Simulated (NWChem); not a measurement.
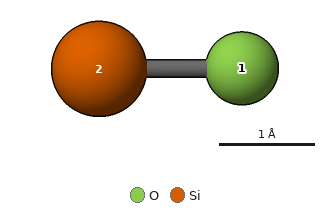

Figure 1. The input geometry (ball-and-stick view, seen on its broad side; atoms are numbered from 1 in the order of the input).

# Run report: SiO, energy and gradient calculation

- system: SiO, SMILES O=[Si]
- method: MP2/def2-SVP, RHF (NWChem 7.3.0)

The geometry comes from this level: PBE0-D4/def2-TZVP.

### Input file
```python
from ase import Atoms
from ase.calculators.nwchem import NWChem

mol = Atoms(['O', 'Si'], positions=[
    [-0.640700, 0.231500, -0.324000],
    [0.640700, -0.231500, 0.324000],
])

calc = NWChem(
    label='run',
    theory='mp2',
    memory='2200 mb',
    basis='def2-SVP',
    basispar='spherical bse',
    scf={'nopen': '0', 'rhf': None, 'thresh': '1e-08', 'maxiter': '80'},
    mp2={'freeze': 'core 6', 'tight': None},
)
mol.calc = calc

forces = mol.get_forces()
print("Total energy (eV):", round(mol.get_potential_energy(), 6))
print("forces (eV/A):")
for s, f in zip(mol.symbols, forces):
    print(f"{s:2s} {f[0]:10.5f} {f[1]:10.5f} {f[2]:10.5f}")
```

### File run.nwi
```
title "run"

permanent_dir run

scratch_dir run

start run

geometry units angstrom nocenter noautosym noautoz
  O  -6.4070000000000005e-01 2.3150000000000001e-01 -3.2400000000000001e-01
  Si 6.4070000000000005e-01 -2.3150000000000001e-01 3.2400000000000001e-01
end

memory 2200 mb

basis spherical bse noprint
   * library def2-SVP
end

scf
  nopen 0
  rhf
  thresh 1e-08
  maxiter 80
end
mp2
  freeze core 6
  tight
end

task mp2 gradient
```

Hardware: 1 thread of Intel Xeon (Sapphire Rapids), 16 GiB of memory available, shared host.

Launched with:
```bash
export ASE_NWCHEM_COMMAND="nwchem PREFIX.nwi > PREFIX.nwo"
python run.py
```

### Log
```
Total energy (eV): -9902.406368
forces (eV/A):
O    -1.69770    0.61341   -0.85849
Si    1.69770   -0.61341    0.85849
```

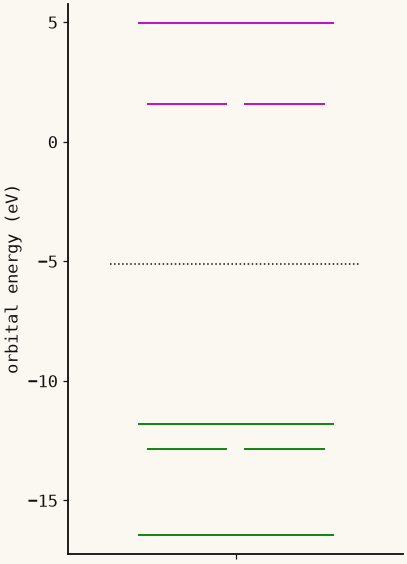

Figure 2. Orbital energies near the frontier (SCF reference); the dotted line parts filled from empty levels, and levels within 0.02 eV of each other stand side by side. Highest filled −11.80 eV, lowest empty 1.57 eV, 13.37 eV apart.

### Results in brief

```json
{"quantity": "outcome", "value": "converged"}
{"quantity": "total energy", "value": "−363.906725 hartree"}
{"quantity": "SCF energy", "value": "−363.635298 hartree"}
{"quantity": "correlation energy", "value": "−0.271426 hartree"}
{"quantity": "basis functions", "value": "32"}
{"quantity": "largest force", "value": "1.999 eV/Å"}
{"quantity": "HOMO of the SCF reference", "value": "−11.80 eV"}
{"quantity": "LUMO of the SCF reference", "value": "1.57 eV"}
{"quantity": "wall time", "value": "4.5 s"}
{"quantity": "peak memory", "value": "0.1 GiB"}
```
